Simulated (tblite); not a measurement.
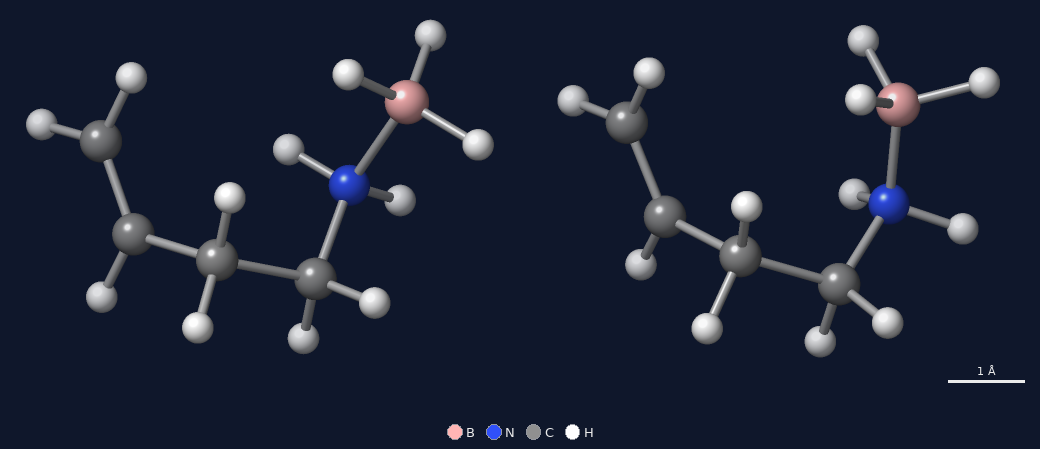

Two geometries of C4H12BN, drawn at one scale. One is the start of a relaxation, the other its converged end. Style: ball-and-stick. Shown face on.

The calculation used tblite 0.8.0, GFN2-xTB geometry optimisation, gas phase. 

Q: Which one is relaxed?

A: The left one is the relaxed one. The largest move after the best rigid fit is that of an H atom, 1.17 Å. Largest moves by element: H 1.17 Å, B 0.44 Å, C 0.37 Å, N 0.36 Å. Some distances before and after: B–N 1.497 → 1.647 Å, C–N 1.426 → 1.464 Å, H–N 1.050 → 1.014 Å, C–C 1.348 → 1.321 Å. Bond angles that change, for instance: N–B–H 116.4° → 107.8°, H–B–H 105.4° → 112.9°, C–C–H 115.4° → 108.1°. Groups turn about B–N by about 60°, C–N by about 35°. The energy falls by 75.5 kJ/mol in 126 geometry steps. The run took 0.69 s on 1 thread of Arm Neoverse V1 (shared host).
